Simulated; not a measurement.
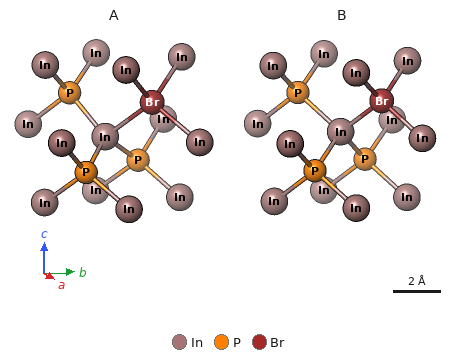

Two geometries of a defect cell of composition In32P31Br, drawn at one scale. One is the start of a relaxation, the other its converged end. A ball-and-stick model of the atoms within 4.2 Å of the atom that moves most (axes of the cell of the calculation (origin shifted)), seen slightly off an axis.

All numbers below come from DFT, PBEsol, PAW, plane waves. (plane-wave cutoff 420 eV; k-point mesh 1 × 1 × 1; mesh shifted by (0.25, 0.25, 0.25); collinear spin; atoms relaxed in a fixed cell; force threshold 0.03 eV/Å; at most 80 steps)

Which one is relaxed?

Structure A is the relaxed one. Over 5 geometry steps the energy falls by 1.602 eV per cell of the calculation. Largest force component: 1.8 eV/Å at the start, 0.013 eV/Å at the end. The atom that moves furthest is an In atom (0.44 Å along [−1 −1 −1]). By element the largest moves are In 0.44 Å, Br 0.11 Å, P 0.10 Å. The cell doesn't change. Near-neighbour distances that change, for instance: Br–In 2.530 → 2.868 Å, Br–In 2.512 → 2.835 Å, Br–In 2.550 → 2.836 Å, In–P 2.611 → 2.498 Å. Bond angles that change, for instance: In–P–In 110.6° → 99.3°, In–P–In 109.4° → 99.3°, P–In–Br 110.3° → 100.2°. The program noted that the starting moments weren't kept. Cost: 7.3 s on 1 × NVIDIA GB200 with 8 threads of Arm Neoverse-V2, peak memory 2.1 GiB.
